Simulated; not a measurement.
# What a change does: single-point calculation on C3H4F2

System: C3H4F2.
Method of the first run: RKS wB97M-V/def2-SVP.

The geometry comes from this level: PBE0-D4/def2-TZVP. Text and figures count atoms from 1; the logs count them from 0 in places.

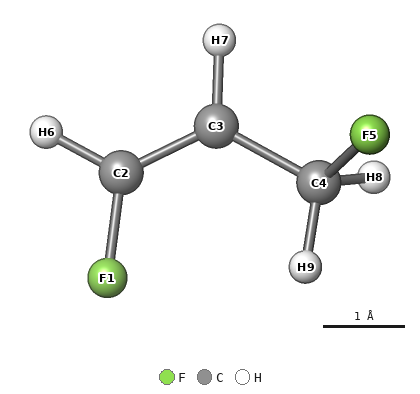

Figure 1. The structure (ball-and-stick view, seen at a tilt; atoms are numbered from 1 in the order of the input). Bond lengths as drawn: C–C 1.32 to 1.48 Å, C–F 1.34 to 1.39 Å and C–H 1.08 to 1.09 Å.

**Input, the first run**
```yaml
crystal:
  periodic: [false, false, false]
  atoms:
    - {symbol: F, position_ang: [-1.771327, 0.696166, -0.764214]}
    - {symbol: C, position_ang: [-0.756827, -0.083772, -1.148784]}
    - {symbol: C, position_ang: [0.269876, -0.355359, -0.364290]}
    - {symbol: C, position_ang: [0.439527, 0.155223, 1.019396]}
    - {symbol: F, position_ang: [1.656575, 0.811370, 1.133742]}
    - {symbol: H, position_ang: [-0.888879, -0.458706, -2.156852]}
    - {symbol: H, position_ang: [1.042356, -1.001259, -0.765614]}
    - {symbol: H, position_ang: [0.449753, -0.666682, 1.742674]}
    - {symbol: H, position_ang: [-0.352552, 0.856817, 1.286942]}
basis:
  gaussian: {orbitals: def2-SVP}
hamiltonian: {xc: {name: wB97M-V}}
output: {orbitals: {seedname: orbitals}}
```

Hardware: 2 CPU threads, shared host.

**Output (the first run)**
```
Functional definition: wB97M-V
  parameter omega = 0.3/bohr
  parameter cx = 0.15
  parameter cx01 = 1.007
  parameter cx10 = 0.259
  parameter css00 = 0.443
  parameter css04 = -1.437
  parameter css10 = -4.535
  parameter css20 = -3.390
  parameter css43 = 4.278
  parameter cos00 = 1.000
  parameter cos10 = 1.358
  parameter cos20 = 2.924
  parameter cos21 = -8.812
  parameter cos60 = -1.390
  parameter cos61 = 9.142
  parameter b = 6.0
  parameter c = 0.01
  gx(w, u) = 1 - cx + cx01*u + cx10*w
  gss(w, u) = css00 + css04*u^4 + css10*w + css20*w^2 + css43*w^4*u^3
  gos(w, u) = cos00 + cos10*w + (cos20 + cos21*u)*w^2 + (cos60 + cos61*u)*w^6
  exchange = spin_sum(e_x_unif_sr(omega)*gx(b97_w, b97_u_x)) + cx*exact_x_sr(omega) + exact_x_lr(omega)
  correlation = spin_sum(e_c_pw_mod_same_spin*gss(b97_w, b97_u_same))
      + integral(e_c_pw_mod_opposite_spin*gos(b97_w_opposite, b97_u_opposite)) + vv10(b, c)
1002 factors; their error is unknown
214 factors; integrals over basis functions are off by at most 8.5e-6 eV
mean field evaluation 1: about -8597.2663 eV, gradient 3.1e1 eV
mean field evaluation 2: about -8598.2667 eV, gradient 2.4e1 eV
mean field evaluation 4: about -8599.3031 eV, gradient 1.1e0 eV
mean field evaluation 8: about -8599.2791 eV, gradient 2.7e-1 eV
mean field evaluation 16: about -8599.2793 eV, gradient 1.6e-5 eV
mean field -8599.27927610 eV, -316.0176845959 hartree, gradient 1.6e-5 eV, S^2 0.000000; 0 other end points of the search recorded, 0 dependent functions left out
reference -8599.27930685 eV, -316.0176857259 hartree; 20, 20 occupied and 70, 70 virtual orbitals, 1002 factors
Total energy: -8599.27930685 eV, -316.0176857259 hartree
```

The second run used a changed input.

**The two runs side by side**

| quantity | the first run | the second run |
| --- | --- | --- |
| outcome | converged | converged |
| total energy (hartree) | −316.017686 | −316.421128 |
| HOMO (eV) | −10.04 | −10.19 |
| LUMO (eV) | 2.36 | 1.85 |
| basis functions | 90 | 405 |
| wall time (shared host) | 6 s | 23 s |

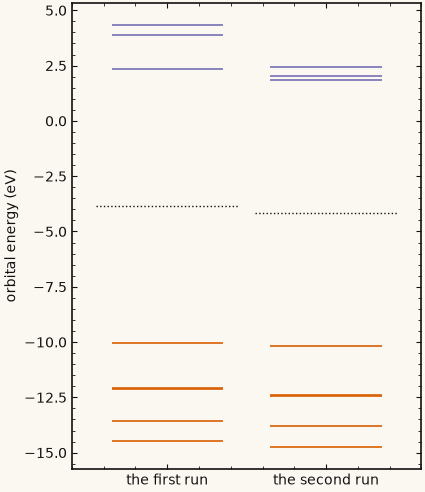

Figure 2. The five highest filled and three lowest empty orbital energies of the two runs; the dotted lines part filled from empty levels. The HOMO–LUMO gap is 12.40 eV in the first run and 12.04 eV in the second run.

What was changed in the input?

The change (lines with − go, lines with + come):
```diff
-  gaussian: {orbitals: def2-SVP}
+  gaussian: {orbitals: "def2-QZVPP.json"}
```

The total energy of the second run is 253.2 kcal/mol lower, which measures the change of settings and not a stability. The HOMO goes from −10.04 to −10.19 eV. The LUMO goes from 2.36 to 1.85 eV. The basis functions go from 90 to 405.

**Output (the second run)**
```
Functional definition: wB97M-V
  parameter omega = 0.3/bohr
  parameter cx = 0.15
  parameter cx01 = 1.007
  parameter cx10 = 0.259
  parameter css00 = 0.443
  parameter css04 = -1.437
  parameter css10 = -4.535
  parameter css20 = -3.390
  parameter css43 = 4.278
  parameter cos00 = 1.000
  parameter cos10 = 1.358
  parameter cos20 = 2.924
  parameter cos21 = -8.812
  parameter cos60 = -1.390
  parameter cos61 = 9.142
  parameter b = 6.0
  parameter c = 0.01
  gx(w, u) = 1 - cx + cx01*u + cx10*w
  gss(w, u) = css00 + css04*u^4 + css10*w + css20*w^2 + css43*w^4*u^3
  gos(w, u) = cos00 + cos10*w + (cos20 + cos21*u)*w^2 + (cos60 + cos61*u)*w^6
  exchange = spin_sum(e_x_unif_sr(omega)*gx(b97_w, b97_u_x)) + cx*exact_x_sr(omega) + exact_x_lr(omega)
  correlation = spin_sum(e_c_pw_mod_same_spin*gss(b97_w, b97_u_same))
      + integral(e_c_pw_mod_opposite_spin*gos(b97_w_opposite, b97_u_opposite)) + vv10(b, c)
1139 factors; their error is unknown
275 factors; integrals over basis functions are off by at most 9.9e-6 eV
mean field evaluation 1: about -8607.0997 eV, gradient 4.0e1 eV
mean field evaluation 2: about -8608.5791 eV, gradient 3.1e1 eV
mean field evaluation 4: about -8610.2511 eV, gradient 1.7e0 eV
mean field evaluation 8: about -8610.2611 eV, gradient 6.6e-2 eV
mean field evaluation 16: about -8610.2575 eV, gradient 1.7e-4 eV
mean field -8610.25747895 eV, -316.4211261093 hartree, gradient 1.9e-5 eV, S^2 0.000000; 0 other end points of the search recorded, 0 dependent functions left out
reference -8610.25752904 eV, -316.4211279502 hartree; 20, 20 occupied and 385, 385 virtual orbitals, 1139 factors
Total energy: -8610.25752904 eV, -316.4211279502 hartree
```
